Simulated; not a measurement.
# MnCu: a scan of the volume

This session on MnCu sets out to follow energy and moments against volume.

Computed with an electronic-structure code (DFT PBE, scalar-relativistic, plane waves, PAW, unless a step's input says otherwise).

1 further run of the same task is left out (set aside as unsound or not needed).

## 1. Starting point

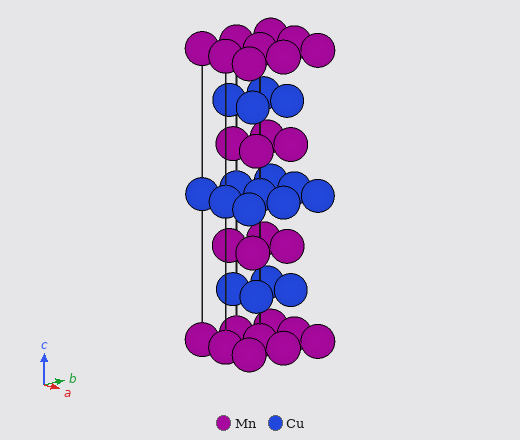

The starting structure, seen slightly off an axis (manganese purple, copper blue). 2×2×1 cells are drawn. Atoms on the faces are drawn again on the opposite ones. The cell drawn here is the conventional one.

Structure file:

```
Mn Cu
1.0
     1.88524    1.88524    3.69301
     1.88524    3.69301    1.88524
     3.69301    1.88524    1.88524
Mn Cu
1 1
Direct
  0.00000 0.00000 0.00000
  0.50000 0.50000 0.50000
```

It is the result of an earlier relaxation at this level (volume 12.20 Å³/atom; gap on the mesh: none (metal), site moments up to 2.4 μB).

The structure is invented: a known structure type filled with these elements, not a reported compound.

## 2. V/V0 = 0.8, start: ferromagnetic

The input, input.yaml:

```yaml
crystal:
  lattice:
    - [1.7500995192, 1.7500995192, 3.4282829123]
    - [1.7500995192, 3.4282829123, 1.7500995192]
    - [3.4282829123, 1.7500995192, 1.7500995192]
  atoms:
    - { symbol: Mn, position: [0.0, 0.0, 0.0], spin: 4.0 }
    - { symbol: Cu, position: [0.5, 0.5, 0.5] }
basis:
  ecutwfc: 420
kpoints:
  mp_grid: { grid: [18, 18, 18] }
hamiltonian:
  xc: pbe
scf:
  occupations: { method: gaussian, width: 0.1 }
  lower_state_search: "off"
output:
  forces: true
  stress: true
  eigenvalues: true
  populations: true
magnetization:
  spin_polarized: true
```

Command:

```bash
dft run input.yaml --threads 1 --pin off --max-ram 2560MiB --backend cpu --events-out ev --progress --plain --runs-dir out
```

Standard output (excerpt; [...] marks lines left out):

```text
Warning: RAYON_NUM_THREADS=1 ignored (pool sized by the plan → 1); use --threads N
[...]
Pseudopotentials: kind: paw
Pseudopotential: Mn, paw, valence charge 15, recommended cutoff 420 eV (normal), Mn.paw
Pseudopotential: Cu, paw, valence charge 19, recommended cutoff 420 eV (normal), Cu.paw
Functional definition: PBE
[...]
Crystal: 2 atoms, lattice volume = 19.513 Å³
Basis set: ecut = 420 eV, 361 PW (Γ), FFT grids on a1−a3, a2−a3, a3, exchange–correlation on 32×32×60 points (8 copies of the dense FFT grid, shifted against one another)
Bands: 23, of which v1, the nominal top of the filled ones, is band 17 counted from 1 (16 counted from 0)
Symmetry: 12 space group operations
Space group: R-3m (ITA 166), of the structure as read, at distance tolerance 2.7e-5 Å
Magnetic group: BNS 166.97 (UNI 1327), of the structure as read, at distance tolerance 2.7e-5 Å
k-points: 580 of 5832
[...]
Starting moments: Σ|m| = 4 μB on 1 of 2 sites
[...]
SCF iter   1: F=—  HF=-10529.617843 eV  |F-HF|=—  |Δ(HF+E_count)|=         —  Δρ=5.51e-1 (↑3.69e-1 ↓5.51e-1)  dr2=1.52e2  dr2_m=4.56e0  M=1.893 μB ∫|m|=1.982 μB  β_m=0.30  ethr=3.10e-3  ⟨swp⟩=4.8  Hψ=98182  notcnv=0
[...]
spin-set hold released at iteration 5 (the charge has settled, or the pull on large starting moments outlasts its swing): the magnetisation degrees of freedom join the quasi-Newton model from the next iteration; the mixer history was flushed
[...]
SCF iter  23: F=-10523.026506 eV  HF=-10523.026506 eV  |F-HF|=2.91e-11  |Δ(HF+E_count)|=  3.64e-11  Δρ=2.75e-7 (↑2.04e-7 ↓2.75e-7)  dr2=3.68e-11  dr2_m=2.50e-12  M=-0.000 μB ∫|m|=0.000 μB  ethr=1.00e-12  ⟨swp⟩=1.1  Hψ=69785  notcnv=0
WARN: the starting moments were not kept: the SCF closed with an absolute magnetisation of 1.5e-6 μB, where they sum to 4 μB in size (1 site). That is at most 0.1 of that sum. Measured as dr2_m measures the in/out step, that magnetisation stands 2.0e-12 eV from none, at or under the [...]
SCF converged after 23 iterations
Magnetization: -0.0000 μB (17.0000 up, 17.0000 down)
Absolute magnetization: 0.0000 μB (∫|ρ↑−ρ↓|, with the PAW one-centre terms)
Spin contamination: 0.0000 ħ² per cell (⟨S²⟩ above its minimum at these occupations)
Per-site moments (μB) at R_I (Å): [(-8.26644553811161e-7, 0.978990257301919), (1.1116785908371318e-7, 0.978990257301919)]
Free energy (F): -10523.026506 eV
[...]
E sigma→0 (E₀):  -10523.020721 eV
Entropy (-TS):   -0.011570 eV (-5.785 meV/atom)
Fermi energy:    22.142180 eV
[...]
--- Forces (eV/Å), atoms counted from 1 ---
  atom   1  Mn    -0.00000000    -0.00000000    -0.00000000
  atom   2  Cu     0.00000000    -0.00000000     0.00000000
[...]
--- Stress (GPa, compression-positive) ---
       42.898751       3.372505       3.372505
        3.372505      42.898751       3.372505
        3.372505       3.372505      42.898751
  P = ⅓ Tr σ = 42.8988 GPa (428.988 kbar)
--- Band table (eV; the first three rows and the last of 1160) ---
  k-point 0 ↑: bands = ["-91.2916", "-57.2047", "-48.7309", "-48.5129", "-48.5129", "-26.0573", "-25.4189", "-25.4189", "11.9568", "16.1891", "18.3517", "18.3517", "19.1682", "19.1682", "19.2316", "21.0283", "21.3797", "21.3797", "23.1736", "23.1736", "29.2010", "43.9421", "45.0407"]
[...]
--- Löwdin populations: 2 sites ---
  site symbol       q [e]    m [muB]
     0     Mn     15.0101    -0.0000
     1     Cu     18.6199     0.0000
  spilling = 0.010881 (of n_electrons = 34.000000)
```

Run time: 87 s. Hardware: 1 thread of Intel Xeon at 2.70GHz, shared host; peak memory 0.65 GiB.

This run gives -5261.5104 eV/atom at zero smearing, pressure 42.90 GPa and no gap on the mesh. The moments have vanished. The log warns that the starting moments were lost.

## 3. V/V0 = 0.86, start: ferromagnetic

input.yaml, as its differences from that of step 2:

```diff
@@ -2,5 +2,5 @@
   lattice:
-    - [1.7500995192, 1.7500995192, 3.4282829123]
-    - [1.7500995192, 3.4282829123, 1.7500995192]
-    - [3.4282829123, 1.7500995192, 1.7500995192]
+    - [1.7928016102, 1.7928016102, 3.5119323546]
+    - [1.7928016102, 3.5119323546, 1.7928016102]
+    - [3.5119323546, 1.7928016102, 1.7928016102]
   atoms:
```

Command:

```bash
dft run input.yaml --threads 1 --pin off --max-ram 2560MiB --backend cpu --events-out ev --progress --plain --runs-dir out
```

Standard output (excerpt; [...] marks lines left out):

```text
Warning: RAYON_NUM_THREADS=1 ignored (pool sized by the plan → 1); use --threads N
[...]
Pseudopotentials: kind: paw
Pseudopotential: Mn, paw, valence charge 15, recommended cutoff 420 eV (normal), Mn.paw
Pseudopotential: Cu, paw, valence charge 19, recommended cutoff 420 eV (normal), Cu.paw
Functional definition: PBE
[...]
Crystal: 2 atoms, lattice volume = 20.976 Å³
Basis set: ecut = 420 eV, 391 PW (Γ), FFT grids on a1−a3, a2−a3, a3, exchange–correlation on 36×36×60 points (8 copies of the dense FFT grid, shifted against one another)
Bands: 23, of which v1, the nominal top of the filled ones, is band 17 counted from 1 (16 counted from 0)
Symmetry: 12 space group operations
Space group: R-3m (ITA 166), of the structure as read, at distance tolerance 2.8e-5 Å
Magnetic group: BNS 166.97 (UNI 1327), of the structure as read, at distance tolerance 2.8e-5 Å
k-points: 580 of 5832
[...]
Starting moments: Σ|m| = 4 μB on 1 of 2 sites
[...]
WARN: the starting moments were not kept: the SCF closed with an absolute magnetisation of 3.8e-5 μB, where they sum to 4 μB in size (1 site). That is at most 0.1 of that sum. Measured as dr2_m measures the in/out step, that magnetisation stands 1.7e-9 eV from none, at or under the [...]
SCF converged after 30 iterations
Magnetization: 0.0000 μB (17.0000 up, 17.0000 down)
Absolute magnetization: 0.0000 μB (∫|ρ↑−ρ↓|, with the PAW one-centre terms)
Spin contamination: 0.0000 ħ² per cell (⟨S²⟩ above its minimum at these occupations)
Per-site moments (μB) at R_I (Å): [(3.290998299190223e-5, 1.0028774308670017), (2.039934046753532e-6, 1.0028774308670017)]
Free energy (F): -10523.299834 eV
[...]
E sigma→0 (E₀):  -10523.293935 eV
Entropy (-TS):   -0.011800 eV (-5.900 meV/atom)
Fermi energy:    20.281077 eV
[...]
--- Forces (eV/Å), atoms counted from 1 ---
  atom   1  Mn    -0.00000000     0.00000000     0.00000000
  atom   2  Cu    -0.00000000    -0.00000000    -0.00000000
[...]
--- Stress (GPa, compression-positive) ---
       18.465147       3.281808       3.281808
        3.281808      18.465147       3.281808
        3.281808       3.281808      18.465147
  P = ⅓ Tr σ = 18.4651 GPa (184.651 kbar)
--- Band table (eV; the first three rows and the last of 1160) ---
[... band rows left out ...]
[...]
--- Löwdin populations: 2 sites ---
  site symbol       q [e]    m [muB]
     0     Mn     14.9833     0.0000
     1     Cu     18.6398     0.0000
  spilling = 0.011087 (of n_electrons = 34.000000)
```

It took 91 s on 1 thread of Intel Xeon at 2.70GHz, shared host; peak memory 0.68 GiB.

Result: -5261.6470 eV/atom at zero smearing, pressure 18.47 GPa and no gap on the mesh. The moments have vanished. The log warns that the starting moments were lost.

## 4. V/V0 = 0.92, start: ferromagnetic

input.yaml, as its differences from that of step 3:

```diff
@@ -2,5 +2,5 @@
   lattice:
-    - [1.7928016102, 1.7928016102, 3.5119323546]
-    - [1.7928016102, 3.5119323546, 1.7928016102]
-    - [3.5119323546, 1.7928016102, 1.7928016102]
+    - [1.8335609833, 1.8335609833, 3.5917761925]
+    - [1.8335609833, 3.5917761925, 1.8335609833]
+    - [3.5917761925, 1.8335609833, 1.8335609833]
   atoms:
```

Command:

```bash
dft run input.yaml --threads 1 --pin off --max-ram 2560MiB --backend cpu --events-out ev --progress --plain --runs-dir out
```

Standard output (excerpt; [...] marks lines left out):

```text
[...]
SCF converged after 20 iterations
Magnetization: 1.9033 μB (17.9516 up, 16.0484 down)
Absolute magnetization: 2.0050 μB (∫|ρ↑−ρ↓|, with the PAW one-centre terms)
Spin contamination: 0.0390 ħ² per cell (⟨S²⟩ above its minimum at these occupations)
Per-site moments (μB) at R_I (Å): [(1.7791148255634226, 1.0256778651987815), (0.07673911709984231, 1.0256778651987815)]
Free energy (F): -10523.394980 eV
[...]
E sigma→0 (E₀):  -10523.387402 eV
Entropy (-TS):   -0.015157 eV (-7.578 meV/atom)
Fermi energy:    18.657794 eV
[...]
--- Forces (eV/Å), atoms counted from 1 ---
  atom   1  Mn    -0.00000000    -0.00000000    -0.00000000
  atom   2  Cu     0.00000000     0.00000000     0.00000000
[...]
--- Stress (GPa, compression-positive) ---
       10.113978       0.964800       0.964800
        0.964800      10.113978       0.964800
        0.964800       0.964800      10.113978
  P = ⅓ Tr σ = 10.1140 GPa (101.140 kbar)
--- Band table (eV; the first three rows and the last of 1160) ---
  k-point 0 ↑: bands = ["-94.3361", "-61.2227", "-51.7817", "-51.5896", "-51.5896", "-30.0977", "-29.5872", "-29.5872", "9.4335", "13.4091", "15.4068", "15.4068", "15.8882", "16.0244", "16.0244", "17.5340", "17.5340", "17.7368", "18.8185", "18.8185", "24.3142", "39.4681", "40.5004"]
[...]
--- Löwdin populations: 2 sites ---
  site symbol       q [e]    m [muB]
     0     Mn     14.9385     1.8891
     1     Cu     18.6828     0.0482
  spilling = 0.011139 (of n_electrons = 34.000000)
```

Run time: 71 s. Hardware: 1 thread of Intel Xeon at 2.70GHz, shared host; peak memory 0.7 GiB.

Read-out: -5261.6937 eV/atom at zero smearing, pressure 10.11 GPa and no gap on the mesh. Site moments in spheres: Mn +1.78, Cu +0.08 μB; cell moment 1.90 μB.

## 5. V/V0 = 0.96, start: ferromagnetic

input.yaml, as its differences from that of step 4:

```diff
@@ -2,5 +2,5 @@
   lattice:
-    - [1.8335609833, 1.8335609833, 3.5917761925]
-    - [1.8335609833, 3.5917761925, 1.8335609833]
-    - [3.5917761925, 1.8335609833, 1.8335609833]
+    - [1.859758251, 1.859758251, 3.6430942143]
+    - [1.859758251, 3.6430942143, 1.859758251]
+    - [3.6430942143, 1.859758251, 1.859758251]
   atoms:
```

Command:

```bash
dft run input.yaml --threads 1 --pin off --max-ram 2560MiB --backend cpu --events-out ev --progress --plain --runs-dir out
```

Standard output (excerpt; [...] marks lines left out):

```text
[...]
SCF converged after 18 iterations
Magnetization: 2.4192 μB (18.2096 up, 15.7904 down)
Absolute magnetization: 2.5395 μB (∫|ρ↑−ρ↓|, with the PAW one-centre terms)
Spin contamination: 0.0525 ħ² per cell (⟨S²⟩ above its minimum at these occupations)
Per-site moments (μB) at R_I (Å): [(2.248205012759096, 1.0403323860462013), (0.10246202824654531, 1.0403323860462013)]
Free energy (F): -10523.446705 eV
[...]
E sigma→0 (E₀):  -10523.442079 eV
Entropy (-TS):   -0.009253 eV (-4.626 meV/atom)
Fermi energy:    17.731767 eV
[...]
--- Forces (eV/Å), atoms counted from 1 ---
  atom   1  Mn     0.00000000     0.00000000     0.00000000
  atom   2  Cu     0.00000000     0.00000000     0.00000000
[...]
--- Stress (GPa, compression-positive) ---
        5.628780       0.138706       0.138706
        0.138706       5.628780       0.138706
        0.138706       0.138706       5.628780
  P = ⅓ Tr σ = 5.6288 GPa (56.288 kbar)
--- Band table (eV; the first three rows and the last of 1160) ---
  k-point 0 ↑: bands = ["-95.1463", "-62.2710", "-52.5914", "-52.4097", "-52.4097", "-31.1148", "-30.6928", "-30.6928", "8.7430", "12.6462", "14.6148", "14.6148", "14.9849", "15.1755", "15.1755", "16.4843", "16.4843", "16.8388", "17.7184", "17.7184", "22.9811", "38.1574", "39.1949"]
[...]
--- Löwdin populations: 2 sites ---
  site symbol       q [e]    m [muB]
     0     Mn     14.9092     2.3930
     1     Cu     18.7097     0.0662
  spilling = 0.011211 (of n_electrons = 34.000000)
```

Wall time 65 s (1 thread of Intel Xeon at 2.70GHz, shared host); peak memory 0.71 GiB.

This run gives -5261.7210 eV/atom at zero smearing, pressure 5.63 GPa and no gap on the mesh. Site moments in spheres: Mn +2.25, Cu +0.10 μB; cell moment 2.42 μB.

(Part 1 of 2 ends here.)
